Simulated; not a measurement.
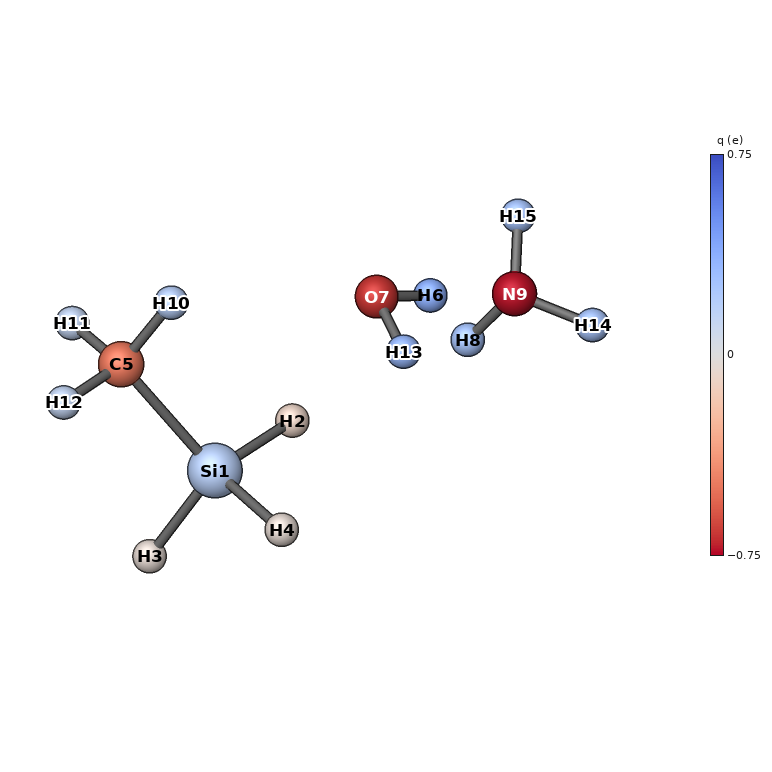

Atoms are coloured by their Mulliken charges. The geometry was computed by an optimisation with PBE0-D4/def2-TZVP. Properties computed with RKS PBE0-D4/def2-TZVP.

Which atom carries the highest charge (most positive or least negative)?

Answer. H6 (0.36 e).

And the lowest?

Answer. N9 (−0.73 e).

List the Mulliken charges.

| atom | value (e) |
| --- | --- |
| Si1 | 0.18 |
| H2 | −0.08 |
| H3 | −0.04 |
| H4 | −0.04 |
| C5 | −0.48 |
| H6 | 0.36 |
| O7 | −0.67 |
| H8 | 0.25 |
| N9 | −0.73 |
| H10 | 0.18 |
| H11 | 0.13 |
| H12 | 0.13 |
| H13 | 0.31 |
| H14 | 0.25 |
| H15 | 0.25 |

Mulliken values depend strongly on the basis set and can even reverse the polarity of a bond.

Timing: the PBE0-D4/def2-TZVP vibrational analysis behind this (15 atoms in its input) needed 1.7 min of wall time on 8 threads of Arm Neoverse V1. The host was shared with other jobs. The program was a development build.
